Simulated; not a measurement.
**C3H6SSi: comparison of dispersion corrections in Python**

A script is to give a comparison of dispersion corrections; the system is C3H6SSi.

All numbers are computed with an electronic-structure code through its Python package. The levels of theory stand in the script.

## 1. Starting point

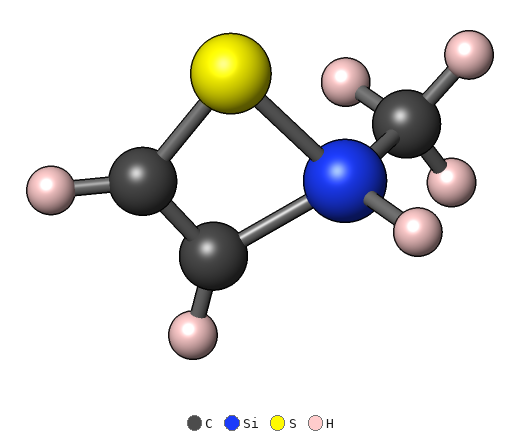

The starting structure, viewed from a chosen angle; carbon dark grey, silicon blue, sulfur yellow, hydrogen pink.

The script holds or builds the structure itself.

## 2. Script

Contents of c3h6ssi.py:

```python
"""Size of D3 and D4 in C3H6SSi."""

import dft as az

geometry_ang = [
    ("C", (-0.9818, 0.7003, -1.2535)),
    ("Si", (0.4193, -0.1395, -0.6028)),
    ("C", (0.1447, -1.057, 0.9759)),
    ("C", (0.9798, -0.2509, 1.8083)),
    ("S", (1.5187, 1.0231, 0.7504)),
    ("H", (-1.7156, 0.0752, -1.7751)),
    ("H", (-1.5754, 1.2503, -0.4747)),
    ("H", (-0.7003, 1.5262, -1.9999)),
    ("H", (1.2864, -0.8252, -1.542)),
    ("H", (-0.3754, -1.9677, 1.2257)),
    ("H", (1.065, -0.3919, 2.9081)),
]
system = az.Crystal.molecule()
for symbol, xyz in geometry_ang:
    system = system.atom(symbol, xyz)

setup = system.calculation().basis(gaussian="def2-SVP").scf(lower_state_search="standard")
for name in ["pbe0", "pbe"]:
    for correction in ("d3bj", "d4"):
        report = setup.functional(name, dispersion=correction).run(threads=1, pin="off").report
        print(f"{name:8s} {correction:5s} total {report['free_energy_ev']:.5f} eV, of which dispersion {1000 * report['dispersion']['energy']['ev']:.2f} meV")
```

## 3. The calls as engine input

The engine receives this input (first run):

```yaml
crystal:
  periodic: [false, false, false]
  atoms:
    - { symbol: C, position_ang: [-0.9818, 0.7003, -1.2535] }
    - { symbol: Si, position_ang: [0.4193, -0.1395, -0.6028] }
    - { symbol: C, position_ang: [0.1447, -1.057, 0.9759] }
    - { symbol: C, position_ang: [0.9798, -0.2509, 1.8083] }
    - { symbol: S, position_ang: [1.5187, 1.0231, 0.7504] }
    - { symbol: H, position_ang: [-1.7156, 0.0752, -1.7751] }
    - { symbol: H, position_ang: [-1.5754, 1.2503, -0.4747] }
    - { symbol: H, position_ang: [-0.7003, 1.5262, -1.9999] }
    - { symbol: H, position_ang: [1.2864, -0.8252, -1.542] }
    - { symbol: H, position_ang: [-0.3754, -1.9677, 1.2257] }
    - { symbol: H, position_ang: [1.065, -0.3919, 2.9081] }
basis:
  gaussian:
    orbitals: def2-SVP
hamiltonian:
  xc: pbe0
  dispersion: d3bj
scf:
  lower_state_search: standard
```

## 4. Launch

Started as:

```sh
$ python c3h6ssi.py
```

Log:

```text
pbe0     d3bj  total -21902.11465 eV, of which dispersion -263.98 meV
pbe0     d4    total -21902.10274 eV, of which dispersion -252.07 meV
pbe      d3bj  total -21899.96142 eV, of which dispersion -295.59 meV
pbe      d4    total -21899.96422 eV, of which dispersion -298.40 meV
```

Wall time 5.2 s (1 thread of AMD EPYC 9B45 (Zen 5), shared host); peak memory 0.28 GiB.

## 5. Inputs of later runs

The engine's inputs for the other runs:

Run 2, against run 1:

```diff
@@ -20 +20 @@
-  dispersion: d3bj
+  dispersion: d4
```

Run 3, against run 1:

```diff
@@ -19 +19 @@
-  xc: pbe0
+  xc: pbe
```

Run 4, against run 1:

```diff
@@ -19,2 +19,2 @@
-  xc: pbe0
-  dispersion: d3bj
+  xc: pbe
+  dispersion: d4
```

## 6. The engine's runs

The 4 runs, in the order started:

```tsv
run	functional	dispersion	energy (eV)	SCF cycles	CPU time (s)
1	pbe0	d3bj	-21902.1147	18	1.3
2	pbe0	d4	-21902.1027	18	1.2
3	pbe	d3bj	-21899.9614	20	1.2
4	pbe	d4	-21899.9642	20	1.2
```

Totals hang on method, basis and potentials, so only like runs compare.

## 7. Outcome

| quantity | value |
| --- | --- |
| dispersion energy | -298.4 to -252.07 meV |
| runs compared | 4 |

In words: The dispersion term depends on the functional it is damped for, so it isn't a property of the molecule alone. All 4 runs converged (18 to 20 cycles). The geometry is a force-field or estimated start, not a minimum of this method, and the basis set is short of its limit. D4 holds the three-body term, and d3bj doesn't.
